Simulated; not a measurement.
## Run report: AlBH$_{4}$O, geometry relaxation

- system: AlBH$_{4}$O
- method: RKS BHLYP-D4/def2-mTZVP

It belongs to a series of runs on one base structure; here: end point A relaxed.

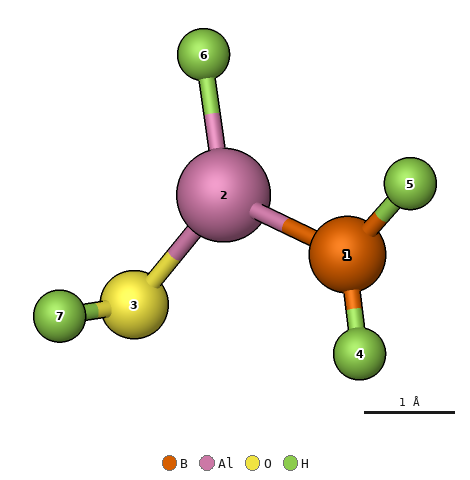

Fig. 1: The starting structure (ball-and-stick view, seen at a tilt; atoms are numbered from 1 in the order of the input). Sticks mark near contacts. Bond lengths as drawn: Al–B 2.01 Å, Al–H 1.61 Å, Al–O 1.82 Å, B–H 1.14 to 1.24 Å and H–O 1.02 Å.

What the run reported:

```csv
quantity,value
outcome,refused by the program
hardware,"1 CPU thread, shared host"
```

What went wrong:

The program refused the input: “YAML parse error: error: line 14 column 7: hamiltonian.xc: unknown variant `bhlyp`, expected one of `lda`, `lda-pw`, `pw92`, `pbe`, `pbesol`, `rpbe`, `revpbe`, `blyp`, `pbe0`, `revpbe0`, `b3lyp`, `b3lyp5`, `hse06`, `wpbeh`, `hiss`, `lc_wpbe`, `cam_b3lyp`, `hf`, `r2scan`, `r2scanh`, `r2scan0`, `r2scan50` --> …”

Input file:
```yaml
crystal:
  periodic: [false, false, false]
  atoms:
    - { symbol: B, position_ang: [-1.1917, 0.3215, -0.636] }
    - { symbol: Al, position_ang: [0.3805, 0.1199, 0.6021] }
    - { symbol: O, position_ang: [1.3239, -1.4303, 0.5348] }
    - { symbol: H, position_ang: [-1.4687, -0.4849, -1.3999] }
    - { symbol: H, position_ang: [-1.8636, 1.3606, -0.6327] }
    - { symbol: H, position_ang: [0.7966, 1.3044, 1.6119] }
    - { symbol: H, position_ang: [2.0842, -1.2592, -0.1259] }
basis:
  gaussian: { orbitals: def2-mTZVP }
hamiltonian:
  xc: bhlyp
  dispersion: d4
relax:
  f_tol: 0.02
  max_steps: 50
```

Command:
```bash
dft run input.yaml --threads 1 --pin off --max-ram 2048MiB --backend cpu --events-out ev --progress --plain --runs-dir out
```

Log:
```
Error: YAML parse error: error: line 14 column 7: hamiltonian.xc: unknown variant `bhlyp`, expected one of `lda`, `lda-pw`, `pw92`, `pbe`, `pbesol`, `rpbe`, `revpbe`, `blyp`, `pbe0`, `revpbe0`, `b3lyp`, `b3lyp5`, `hse06`, `wpbeh`, `hiss`, `lc_wpbe`, `cam_b3lyp`, `hf`, `r2scan`, `r2scanh`, `r2scan0`, `r2scan50`
  --> <input>:14:7
   |
12 |   gaussian: { orbitals: def2-mTZVP }
13 | hamiltonian:
14 |   xc: bhlyp
   |       ^ hamiltonian.xc: unknown variant `bhlyp`, expected one of `lda`, `lda-pw`, `pw92`, `pbe`, `pbesol`, `rpbe`, `revpbe`, `blyp`, `pbe0`, `revpbe0`, `b3lyp`, `b3lyp5`, `hse06`, `wpbeh`, `hiss`, `lc_wpbe`, `cam_b3lyp`, `hf`, `r2scan`, `r2scanh`, `r2scan0`, `r2scan50`
15 |   dispersion: d4
16 | relax:
   |
```

Timing: the BHLYP-D4/def2-mTZVP relaxation behind this (7 atoms in its input) lasted 0.01 s of wall time on one thread (processor not recorded). The program was a development build.
